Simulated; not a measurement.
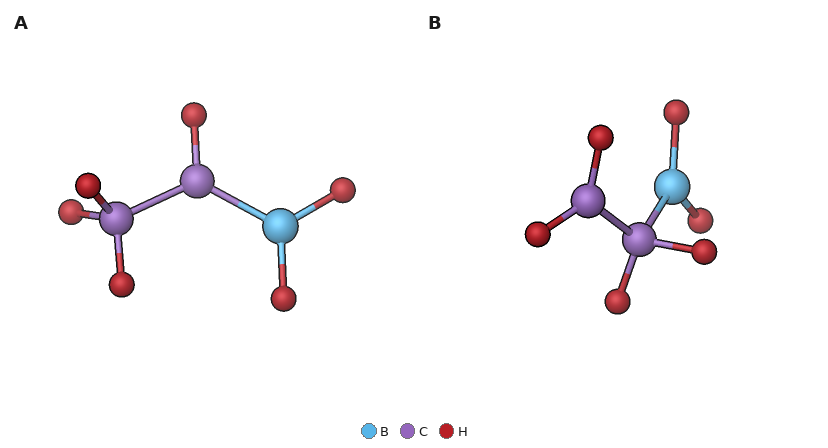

2 stationary structures of one formula. State: neutral, doublet. Geometries: PBE0-D4/def2-TZVP. Electronic energies: ωB97M-V/def2-TZVPP, without zero-point energy. No frequency run is at hand to confirm each as a minimum. Each is one conformer, not always the lowest.

Rank them by energy, lowest first.

Answer. A is lowest; B lies 60.7 kJ/mol above it.

Give E(B) − E(A) in kJ/mol at these levels too: PBE0-D4/def2-TZVP; PBE-D4/def2-TZVPP; B3LYP-D4/def2-TZVPP; ωB97M-V/def2-TZVPP; r2SCAN-D4/def2-TZVPP; PBE0-D4/def2-TZVPP.

```json
{"level": "PBE0-D4/def2-TZVP", "E(B) − E(A) (kJ/mol)": "+58.7"}
{"level": "PBE-D4/def2-TZVPP", "E(B) − E(A) (kJ/mol)": "+60.5"}
{"level": "B3LYP-D4/def2-TZVPP", "E(B) − E(A) (kJ/mol)": "+61.3"}
{"level": "ωB97M-V/def2-TZVPP", "E(B) − E(A) (kJ/mol)": "+60.7"}
{"level": "r2SCAN-D4/def2-TZVPP", "E(B) − E(A) (kJ/mol)": "+55.7"}
{"level": "PBE0-D4/def2-TZVPP", "E(B) − E(A) (kJ/mol)": "+58.7"}
```

Run times: 12 timed runs behind this (inputs of 9 atoms) took 2.9 to 55 s of wall time each (median 5.1 s), on 2 threads of Arm Neoverse V1. Among them: PBE-D4/def2-TZVPP (2 runs), 2.9 to 3.1 s each; PBE0-D4/def2-TZVP, 55 s. Each time covers all that its run computed. The hosts were shared, and the program was a development build.
